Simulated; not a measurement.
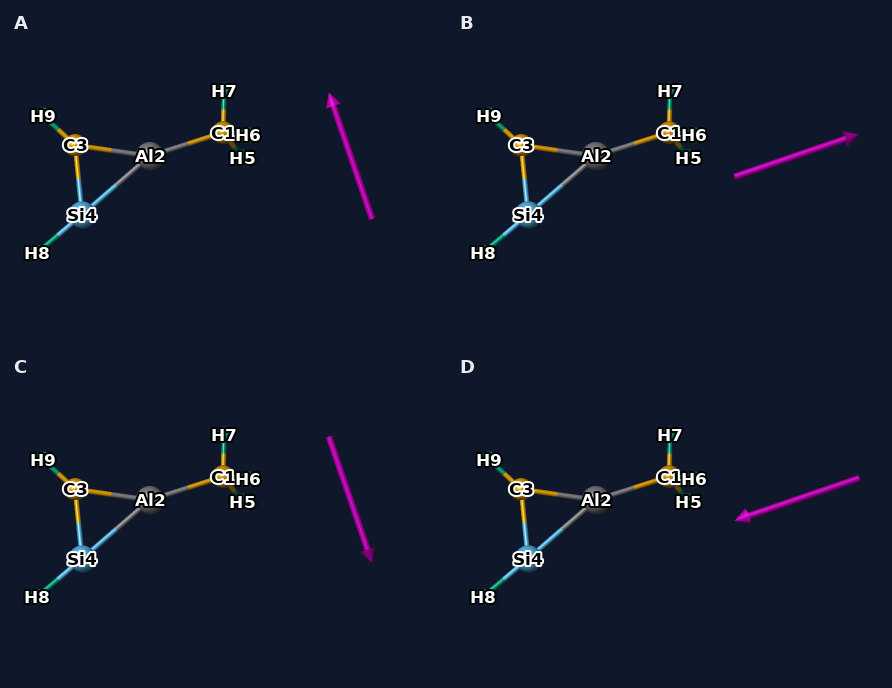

The same molecule four times, each with an arrow. The computed structure is the end point of a PBE0-D4/def2-TZVP optimisation. No frequency run is at hand to confirm it as a minimum. Method: RKS PBE0-D4/def2-TZVP.

Which arrow points along the dipole moment, from the negative to the positive end?

B. The dipole moment is 1.53 D; it points from the side of H8 to the side of H5, H6, H7 (the outermost atoms at the two ends).

Time and hardware: the PBE0-D4/def2-TZVP run behind this (9 atoms in its input) needed 1.9 min (wall time) on 2 threads of Arm Neoverse V2. The host was shared, so the time is rough. The program was a development build.
